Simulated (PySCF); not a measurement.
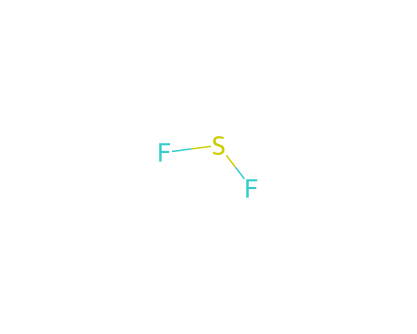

The picture comes from a calculation with PySCF.

A structural formula.

Question: Write the SMILES.

Answer: FSF

Question: What is the molecular formula?

Answer: SF2.

Question: An optimisation with BP86/def2-TZVP gave a structure of which point group?

Answer: C2v.

The PySCF run behind this (3 atoms in its input) took 17 s of wall time on 4 threads (processor not recorded).
